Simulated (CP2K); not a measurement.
# CH8SiSn (SMILES C[SiH2][SnH3]): IPEA1-xTB

Aim: the vertical electron affinity of CH8SiSn at IPEA1-xTB, from 2 runs. 

The results are computed with CP2K 2026.2.

4 further runs of the same task are left out: 4 set aside as unsound or not needed.

### Step 1. The structure to begin with

CH8SiSn has 11 atoms, charge 0, and is taken as a singlet. As SMILES, `C[SiH2][SnH3]`. The coordinates come from a PBE0-D4/def2-TZVP relaxation.

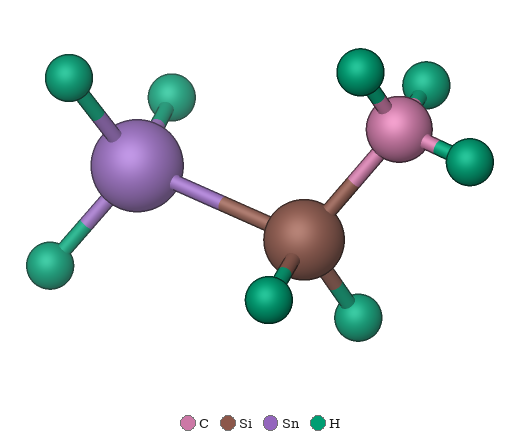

The structure, seen from a chosen angle (carbon pink, silicon brown, tin purple, hydrogen teal).

### Step 2. Energy and gradient at IPEA1-xTB

Contents of job.inp:

```
&FORCE_EVAL
    METHOD Quickstep
    &DFT
        ! Quickstep
        &QS
            METHOD XTB
            EPS_DEFAULT 1.0E-10
            &XTB
                GFN_TYPE TBLITE
                &TBLITE
                    METHOD IPEA1
                &END TBLITE
                CHECK_ATOMIC_CHARGES F
            &END XTB
        &END QS
        ! no periodic images
        &POISSON
            PERIODIC NONE
            POISSON_SOLVER ANALYTIC
        &END POISSON
        &SCF
            SCF_GUESS ATOMIC
            EPS_SCF 1.0E-06
            MAX_SCF 150
            ADDED_MOS 8
            &DIAGONALIZATION
                ALGORITHM STANDARD
            &END DIAGONALIZATION
            &MIXING
                METHOD DIRECT_P_MIXING
                ALPHA 0.4
            &END MIXING
        &END SCF
        ! extra output
        &PRINT
            &MOMENTS
                PERIODIC F
                REFERENCE COM
                MAX_MOMENT 1
            &END MOMENTS
            &MO ON
                ENERGIES T
                OCCUPATION_NUMBERS T
                NDIGITS 6
                &EACH
                    QS_SCF 0
                &END EACH
                ADD_LAST NUMERIC
            &END MO
            &HIRSHFELD OFF
            &END HIRSHFELD
        &END PRINT
    &END DFT
    &SUBSYS
        ! box in angstrom
        &CELL
            ABC 16.4 16.8 16.7
            PERIODIC NONE
        &END CELL
        &COORD
            C     -0.991800     1.436500    -0.484900
            Si    -0.442000    -0.336400    -0.758600
            Sn     1.253500    -1.077900     1.015000
            H     -1.712800     1.736700    -1.248700
            H     -0.140200     2.118600    -0.532300
            H     -1.463700     1.549700     0.493400
            H      0.183400    -0.482000    -2.102800
            H     -1.613900    -1.254600    -0.708100
            H      0.587000    -0.966000     2.586500
            H      2.648600    -0.088300     0.982400
            H      1.757200    -2.693200     0.778600
        &END COORD
        &TOPOLOGY
            &CENTER_COORDINATES
            &END CENTER_COORDINATES
        &END TOPOLOGY
    &END SUBSYS
    ! extra output
    &PRINT
        &FORCES ON
        &END FORCES
    &END PRINT
&END FORCE_EVAL

&GLOBAL
    PROJECT_NAME job
    RUN_TYPE ENERGY_FORCE
    PRINT_LEVEL MEDIUM
&END GLOBAL
```

Command:

```sh
OMP_NUM_THREADS=1 cp2k.psmp -i job.inp > job.out 2>&1
```

The program printed:

```text
CP2K| version string:                                       CP2K version 2026.2
 CP2K| Input file name                                                   job.inp

 GLOBAL| Basis set file name                                           BASIS_SET
 GLOBAL| Potential file name                                           POTENTIAL
 GLOBAL| Coordinate file name                                      __STD_INPUT__
 GLOBAL| Method name                                                        CP2K
 GLOBAL| Project name                                                        job
 GLOBAL| Run type                                                   ENERGY_FORCE
 GLOBAL| FFT library                                                       FFTW3
 GLOBAL| Diagonalization library                                       ScaLAPACK
 GLOBAL| Global print level                                               MEDIUM
 GLOBAL| Total number of message passing processes                             1
 GLOBAL| Number of threads for this process                                    1
 GLOBAL| CPU model name                                                  UNKNOWN

 CELL| Volume [angstrom^3]:                                          4601.184000
 CELL| Vector a [angstrom]:      16.400     0.000     0.000   |a| =    16.400000
 CELL| Vector b [angstrom]:       0.000    16.800     0.000   |b| =    16.800000
 CELL| Vector c [angstrom]:       0.000     0.000    16.700   |c| =    16.700000
 CELL| Angle (b,c), alpha [degree]:                                    90.000000
 CELL| Angle (a,c), beta  [degree]:                                    90.000000
 CELL| Angle (a,b), gamma [degree]:                                    90.000000
 CELL| Numerically orthorhombic:                                             YES
 CELL| Periodicity                                                          NONE

 GENERATE|  Preliminary Number of Bonds generated:                             0
 GENERATE|  Achieved consistency in connectivity generation.

                  #####   #####        #     #   #     #       #
                 #     # #     #      #    ##### #     #   # #####  ####
                 #     # #           #       #   ###   #       #   #    #
                 #     #  #####     #        #   #  #  #   #   #   ######
                 #   # #       #   #         #   #   # #   #   #   #
                 #    #  #     #  #          #   #  #  # # #   #    #   #
                  #### #  #####  #           #   ###   ##  #   #     ###

                                   IPEA1-xTB
                                 Version 0.0

 xTB| Parameter file                                             xTB1_parameters
 xTB| Basis expansion STO-NG                                                   6
 xTB| Basis expansion STO-NG for Hydrogen                                      4
 xTB| Repulsive pair potential accuracy                               0.1000E-09
 xTB| Repulsive enhancement factor                                      0.000000
 xTB| Halogen interaction potential                                            T
 xTB| Halogen interaction potential cutoff radius                         20.000
 xTB| Nonbonded interactions                                                   F
 xTB| vdW potential type:                                              DFTD3(BJ)
 xTB| D3 Dispersion: Parameter                                         dftd3.dat
 xTB| Huckel constants ks kp kd                        1.850     2.250     2.000
 xTB| Huckel constants ksp k2sh                                  2.080     2.850
 xTB| Mataga-Nishimoto exponent                                            2.000
 xTB| Repulsion potential exponent                                         1.500
 xTB| Coordination number scaling kcn(s) kcn(p) kc     0.006    -0.003    -0.005
 xTB| Electronegativity scaling                                           -0.007
 xTB| Halogen potential scaling kxr kx2                          1.300     0.440
 xTB| SCC mixer:                                                       AUTO
 xTB| tblite accuracy:                                                 1.000E+00
 xTB| tblite SCC mixer damping:                                            0.400
 xTB| tblite SCC mixer iterations:                                           250
 xTB| tblite SCC mixer memory:                                               250
 xTB| tblite SCC mixer solver:                                         GVD
 xTB| tblite SCC mixer omega0:                                         1.000E-02
 xTB| tblite SCC mixer min weight:                                     1.000E+00
 xTB| tblite SCC mixer max weight:                                     1.000E+05
 xTB| tblite SCC mixer weight factor:                                  1.000E-02

 ATOMIC KIND INFORMATION

  1. Atomic kind: C                                     Number of atoms:       1

     Orbital Basis Set                                                 C _STO-9G

       Number of orbital shell sets:                                           3
       Number of orbital shells:                                               3
       Number of primitive Cartesian functions:                               21
       Number of Cartesian basis functions:                                    5
       Number of spherical basis functions:                                    5
       Norm type:                                                              3

     AE Potential information for                                         Carbon
       Gaussian exponent of the core charge distribution:               3.373250
       Electronic configuration (s p d ...):                       2   2   0   0

[... 96 lines left out ...]
 PW_GRID|   Bounds   1             -7       7                Points:          15
 PW_GRID|   Bounds   2             -7       7                Points:          15
 PW_GRID|   Bounds   3             -7       7                Points:          15
 PW_GRID| Volume element (a.u.^3)   9.200         Volume (a.u.^3)     31050.3291
 PW_GRID| Grid span                                                    FULLSPACE

 POISSON| Solver                                                        ANALYTIC
 POISSON| Periodicity                                                       NONE

 Extrapolation method: initial_guess

 Number of electrons:                                                         20
 Number of occupied orbitals:                                                 10
 Number of molecular orbitals:                                                39

 Number of orbital functions:                                                 39
 Number of independent orbital functions:                                     39

 SCF WAVEFUNCTION OPTIMIZATION

  Step     Update method      Time    Convergence         Total energy    Change
  ------------------------------------------------------------------------------
     1 TBLite/Diag 0.40E+00    0.0     0.34443557       -11.0404100144 -1.10E+01
     2 TBLite/Diag 0.40E+00    0.0     0.37350511       -11.1990430027 -1.59E-01
     3 TBLite/Diag 0.40E+00    0.0     0.14339979       -11.2755196755 -7.65E-02
     4 TBLite/Diag 0.40E+00    0.0     0.00952206       -11.2763094866 -7.90E-04
     5 TBLite/Diag 0.40E+00    0.0     0.01356442       -11.2767260332 -4.17E-04
     6 TBLite/Diag 0.40E+00    0.0     0.00148784       -11.2767262008 -1.68E-07
     7 TBLite/Diag 0.40E+00    0.0     0.00041731       -11.2767271177 -9.17E-07
     8 TBLite/Diag 0.40E+00    0.0     0.00037220       -11.2767272581 -1.40E-07
     9 TBLite/Diag 0.40E+00    0.0     0.00008075       -11.2767272756 -1.75E-08
    10 TBLite/Diag 0.40E+00    0.0     0.00001080       -11.2767272757 -9.01E-11
    11 TBLite/Diag 0.40E+00    0.0     0.00000302       -11.2767272758 -2.73E-11
    12 TBLite/Diag 0.40E+00    0.0     0.00000053       -11.2767272758 -3.09E-13

  *** SCF run converged in    12 steps ***

  Core Hamiltonian energy:                                    -11.40927882265337
  Repulsive potential energy:                                   0.13082223598433
  Electrostatic energy:                                         0.00517261574261
  Self-consistent dispersion energy:                            0.00000000000000
  Non-self consistent dispersion energy:                       -0.00344330483846
  Correction for halogen bonding:                               0.00000000000000
  Electronic entropic energy:                                  -0.00000000000000
  Fermi energy:                                                -0.27706205973704

  Total energy:                                               -11.27672727576490
  Total energy (extrapolated to T->0):                        -11.27672727576490

 MULLIKEN POPULATION ANALYSIS

  # Atom   Element   Kind        Atomic population                    Net charge
       1     C          1                 4.110774                     -0.110774
       2     Si         2                 3.863603                      0.136397
       3     Sn         3                 4.094824                     -0.094824
[... 7 lines of this table left out ...]
      11     H          4                 0.994805                      0.005195
 # Total charge                          20.000000                      0.000000

 TB_DIPOLE| Dipole type                                             non-periodic
 TB_DIPOLE| Ref. Point [Bohr]      16.02400186      15.05504529      16.38229740
 TB_DIPOLE| Moment [a.u.]          -0.29484900       0.44669623      -0.13231640
 TB_DIPOLE| Moment [Debye]         -0.74943134       1.13538847      -0.33631472
 TB_DIPOLE| Derivative [a.u.]       0.00000000       0.00000000       0.00000000

 MO| EIGENVALUES AND OCCUPATION NUMBERS
 MO|
 MO|  Index      Eigenvalue [a.u.]        Eigenvalue [eV]             Occupation
 MO|      1              -0.901940             -24.543035               2.000000
 MO|      2              -0.771179             -20.984834               2.000000
 MO|      3              -0.646444             -17.590629               2.000000
[... 35 lines of this table left out ...]
 MO|     39               8.158368             222.000495               0.000000
 MO| Sum:                                                              20.000000
 MO| E(Fermi):           -0.277062 a.u.         -7.539242 eV
 MO| Band gap:            0.184868 a.u.          5.030512 eV

 ENERGY| Total FORCE_EVAL ( QS ) energy [hartree]            -11.276727275764896

 FORCES| Atomic forces [hartree/bohr]
 FORCES|   Atom     x               y               z               |f|
 FORCES|      1  2.30364663E-03 -1.27324080E-02 -4.16175564E-03   1.35919539E-02
 FORCES|      2  5.61897862E-03 -2.80219824E-02 -8.31810759E-03   2.97656738E-02
 FORCES|      3  1.86488089E-03 -1.53975083E-04  2.28366600E-03   2.95239216E-03
[... 8 lines of this table left out ...]
 FORCES| Sum    -9.06393016E-17 -2.77555756E-17  2.48932819E-16
 FORCES| Total atomic force                                       2.66370800E-16

 MEMORY| Estimated peak process memory [MiB]                                 144

 -------------------------------------------------------------------------------
 ----                             MULTIGRID INFO                            ----
 -------------------------------------------------------------------------------
 total grid count     :          4160              cutoff [a.u.]            1.00

 -------------------------------------------------------------------------------
 -                                                                             -
 -                                T I M I N G                                  -
 -                                                                             -
 -------------------------------------------------------------------------------
 SUBROUTINE                       CALLS  ASD         SELF TIME        TOTAL TIME
                                MAXIMUM       AVERAGE  MAXIMUM  AVERAGE  MAXIMUM
 CP2K                                 1  1.0    0.004    0.004    0.054    0.054
 qs_forces                            1  2.0    0.000    0.000    0.042    0.042
 qs_energies                          1  3.0    0.000    0.000    0.033    0.033
 scf_env_do_scf                       1  4.0    0.000    0.000    0.028    0.028
 scf_env_do_scf_inner_loop           12  5.0    0.001    0.001    0.027    0.027
 qs_scf_new_mos                      12  6.0    0.000    0.000    0.023    0.023
 cp_dbcsr_plus_fm_fm_t               14  7.9    0.000    0.000    0.013    0.013
 calculate_dm_sparse                 13  7.0    0.000    0.000    0.012    0.012
 dbcsr_multiply_generic              14  8.9    0.000    0.000    0.010    0.010
 qs_init_subsys                       1  2.0    0.002    0.002    0.008    0.008
 build_tblite_matrices                2  4.0    0.004    0.004    0.006    0.006
 rebuild_ks_matrix                   13  6.8    0.000    0.000    0.005    0.005
 build_tblite_ks_matrix              13  7.8    0.005    0.005    0.005    0.005
 eigensolver                         13  7.0    0.001    0.001    0.005    0.005
 make_m2s                            28  9.9    0.000    0.000    0.005    0.005
 -------------------------------------------------------------------------------

 -------------------------------------------------------------------------------
```

It took 0.42 s on 1 thread of Arm Neoverse N1, shared host; peak memory 0.14 GiB.

(Part 1 of 2 ends here.)
